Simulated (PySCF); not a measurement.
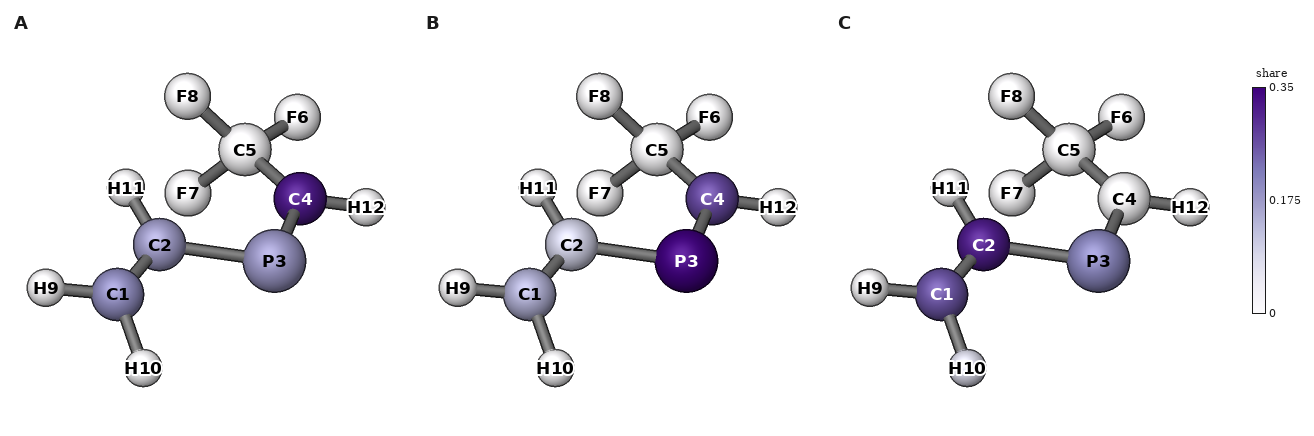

Each panel colours the atoms by their Löwdin share in one orbital (up to four of the largest shares; other atoms are shown as zero). Geometry: a distorted geometry made from a computed GFN2-xTB structure, not a minimum. Level of theory: ωB97X-D/def2-SVPD (PySCF 2.14.0).

> The panels show the HOMO, LUMO, LUMO+1, in some order. Which is which?

A: HOMO, −9.61 eV; C4 0.32, C1 0.19, P3 0.18, C2 0.17
B: LUMO, −1.08 eV; P3 0.35, C4 0.27, C1 0.15, C2 0.10
C: LUMO+1, 1.20 eV; C2 0.32, C1 0.26, P3 0.20, H10 0.08

Cost: the TDDFT wB97X-D/def2-SVPD run behind this (12 atoms in its input) took 33 s on one thread of Intel Xeon Platinum 8488C, with a peak memory of 0.88 GiB. The host was shared, so the time is rough.
